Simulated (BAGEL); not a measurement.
**HF/3-21G (density fitting with qzvpp-jkfit) run of H2S3**

Aim: the electronic atomisation energy of H2S3 at HF/3-21G (density fitting with qzvpp-jkfit), from 3 runs. 

The results are computed with BAGEL 1.2.2.

10 further runs of the same task are left out: 10 set aside as unsound or not needed.

## 1. The system as given

H2S3: 5 atoms, total charge 0, spin state singlet. Geometry: relaxed at GFN2-xTB.

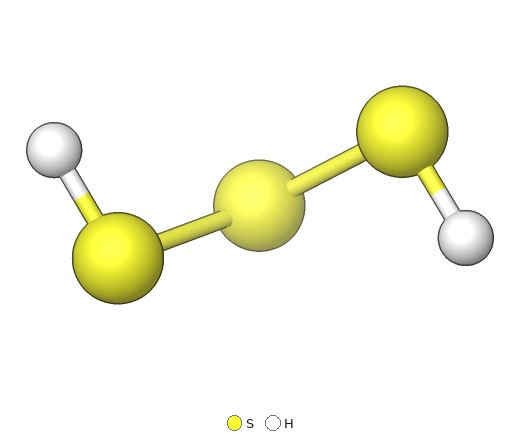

The structure, seen from a chosen angle (sulfur yellow, hydrogen white).

## 2. A single-point energy at HF/3-21G (density fitting with qzvpp-jkfit)

The input, input.json:

```json
{ "bagel": [

{
  "title": "molecule",
  "basis": "3-21g",
  "df_basis": "qzvpp-jkfit",
  "angstrom": true,
  "geometry": [
    { "atom": "S", "xyz": [    0.623850,    0.138460,    1.545950 ] },
    { "atom": "S", "xyz": [    0.177730,    0.953140,   -0.282180 ] },
    { "atom": "S", "xyz": [   -0.690650,   -0.503070,   -1.435750 ] },
    { "atom": "H", "xyz": [    1.854960,   -0.303010,    1.262950 ] },
    { "atom": "H", "xyz": [   -1.965890,   -0.285520,   -1.090980 ] }
  ]
},
{
  "title": "hf"
},
{
  "title": "print",
  "file": "orbitals.molden",
  "orbitals": true
}

]}
```

The run is started by

```bash
$ BAGEL_NUM_THREADS=1 BAGEL input.json > input.out
```

Log:

```text
* using 1 threads per process

  ===============================================================
  ===============================================================

  *** Geometry ***

  { "atom" : "S", "xyz" : [      1.178906,      0.261651,      2.921422 ] },
  { "atom" : "S", "xyz" : [      0.335861,      1.801174,     -0.533243 ] },
  { "atom" : "S", "xyz" : [     -1.305139,     -0.950665,     -2.713174 ] },
  { "atom" : "H", "xyz" : [      3.505366,     -0.572606,      2.386630 ] },
  { "atom" : "H", "xyz" : [     -3.714994,     -0.539555,     -2.061653 ] },

  Number of auxiliary basis functions:      420

  Since a DF basis is specified, we compute 2- and 3-index integrals:
    o Being stored without compression. Storage requirement is 0.006 GB

  Number of basis functions:       43
  Number of electrons      :       50

    * METHOD: MOLECULE                             0.11

  *** RHF ***

  === Nuclear Repulsion ===
   196.7418455583

      * DIIS with orbital gradients will be used.

  === RHF iteration (3-21g) ===
      0      -1187.75634157          0.00899133           0.03
      1      -1187.78409463          0.00177163           0.03
      2      -1187.78564215          0.00077314           0.03
      3      -1187.78592189          0.00016490           0.03
      4      -1187.78595936          0.00003297           0.03
      5      -1187.78596086          0.00000857           0.03
      6      -1187.78596094          0.00000227           0.03
      7      -1187.78596094          0.00000063           0.03
      8      -1187.78596094          0.00000018           0.03
      9      -1187.78596094          0.00000008           0.03
     10      -1187.78596094          0.00000003           0.03
     11      -1187.78596094          0.00000001           0.03
    * SCF iteration converged.

    * Permanent dipole moment:
           (    0.052041,     0.274794,    -0.080284) a.u.

    * METHOD: HF                                   0.39

    * METHOD: PRINT                                0.00

  ===============================================================
```

Wall time 0.66 s (1 thread of Arm Neoverse V2, shared host).

## 3. The H atom, same level

The input, job.json:

```json
{ "bagel" : [

{
  "title" : "molecule",
  "basis" : "3-21g",
  "df_basis" : "qzvpp-jkfit",
  "angstrom" : true,
  "geometry" : [
    { "atom" : "H", "xyz" : [    0.000000,    0.000000,    0.000000 ] }
  ]
},
{ "title" : "uhf", "nopen" : 1 },
{ "title" : "print", "file" : "orbitals.molden", "orbitals" : true }

]}
```

Run the same way, it converges to -0.49620 Eh (log not shown).

## 4. The S atom at the same level

The input, calc.json:

```json
{ "bagel": [

{
  "title": "molecule",
  "basis": "3-21g",
  "df_basis": "qzvpp-jkfit",
  "angstrom": true,
  "geometry": [
    { "atom": "S", "xyz": [       0.000000,       0.000000,       0.000000 ] }
  ]
},

{
  "title": "uhf",
  "charge": 0,
  "nopen": 2
},

{
  "title": "print",
  "file": "orbitals.molden",
  "orbitals": true
}

]}
```

Run the same way, it converges to -395.55134 Eh (log not shown).

## 5. Results

At HF/3-21G (density fitting with qzvpp-jkfit):

| quantity | value |
| --- | --- |
| molecule: total energy | -1187.78596 Eh |
| molecule: dipole moment | 0.74 D |
| molecule: HOMO energy | -10.75 eV |
| molecule: LUMO energy | 1.69 eV |
| molecule: HOMO–LUMO gap | 12.44 eV |
| H atom: total energy | -0.49620 Eh |
| H atom: dipole moment | 0.00 D |
| H atom: ⟨S²⟩ | 0.750 |
| S atom: total energy | -395.55134 Eh |
| S atom: dipole moment | 0.00 D |
| S atom: ⟨S²⟩ | 2.001 |
| electronic atomisation energy | 3.797 eV |

In words: Taking the molecule apart into free atoms costs 3.80 eV (88 kcal/mol), before zero-point energy and without spin-orbit coupling. Hartree–Fock lacks the correlation of the bonding pairs, which as a rule makes this value much too low; in minimal bases other errors can mask that. The basis has no polarisation functions, which makes bonds too weak.
